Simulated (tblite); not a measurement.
**Frequency calculation, with input and output: C3H7S3Si**

System: C3H7S3Si, multiplicity 2.
Method: GFN2-xTB harmonic vibrations, gas phase (tblite 0.8.0).

It belongs to a series of runs on one base structure; here: H removed from sp3 C.

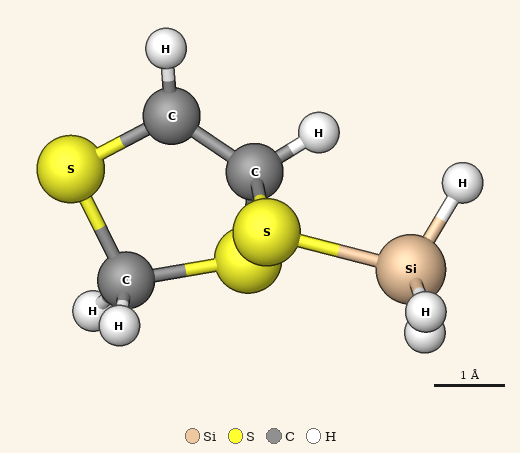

*The structure (ball-and-stick view, seen at a tilt).*

Input:
```
{"job": {"kind": "ir", "xc": "GFN2-xTB", "basis": "xTB"}, "charge": 0, "multiplicity": 2}
Si     2.225290     0.921972     1.263568
S      0.222533     0.194935     1.429922
C     -0.429239     0.574781    -0.350005
C     -1.865994     0.547515    -0.406206
S     -2.623136    -0.956372    -0.697105
C     -1.064021    -1.861093    -0.993514
S      0.198646    -0.674803    -1.504485
H      2.761314     0.718644     2.595258
H      2.898314     0.147127     0.230096
H      2.124987     2.326984     0.880848
H      0.004921     1.540397    -0.593868
H     -2.478610     1.350457    -0.047559
H     -0.764946    -2.328361    -0.055405
H     -1.210737    -2.602219    -1.773712
```

The first line tells a small driver script what to run in tblite; the rest is the geometry in Å.

Machine: 1 CPU thread, shared host.

Run as:
```bash
OMP_NUM_THREADS=1 python <driver script> task.json out
```

The program's output:
```
mode    cm-1     km/mol
  1      32.0      2.66
  2      73.4      0.31
  3      81.2      3.55
  4     117.7      4.22
  5     131.4      3.51
  6     238.6      4.94
  7     286.9     13.70
  8     380.8     38.17
  9     386.4     30.32
 10     470.3    108.27
 11     514.4     43.26
 12     540.4     17.82
 13     544.4     49.23
 14     590.0     37.95
 15     676.9      5.36
 16     692.5      2.63
 17     717.3      2.18
 18     737.8    133.06
 19     765.8    496.76
 20     785.3    213.23
 21     815.5      4.16
 22     835.6      9.82
 23    1037.2      6.33
 24    1043.0      9.83
 25    1101.4     17.06
 26    1146.3      7.14
 27    1173.3     20.04
 28    1230.2      2.38
 29    1384.2      4.02
 30    2292.5    243.52
 31    2326.0    142.71
 32    2384.1    211.44
 33    2972.0      0.90
 34    2997.3      3.15
 35    3036.3      0.06
 36    3156.3      1.97
```

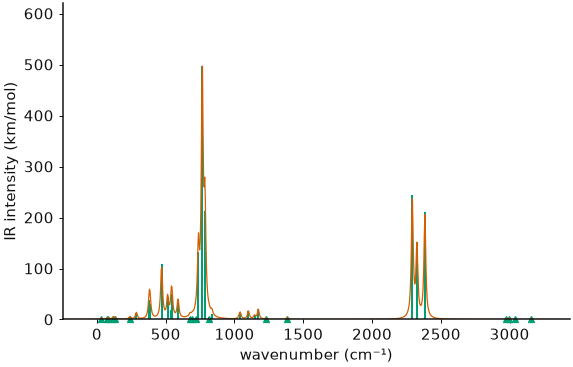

*Harmonic infrared spectrum, unscaled: sticks (degenerate modes added up, dark ones marked on the axis) with a Lorentzian envelope of 16 cm⁻¹ full width, scaled to the tallest stick.*

36 modes from 32 to 3156 cm⁻¹, none imaginary. The strongest line is at 766 cm⁻¹ (497 km/mol).

Key numbers:

```csv
quantity,value
outcome,converged
total energy,−582.9120 eV
zero-point energy,53.8870 kcal/mol
wall time,0.64 s
peak memory,0.18 GiB
```

Hardware: one thread of Arm Neoverse V1. The machine was shared with other jobs.
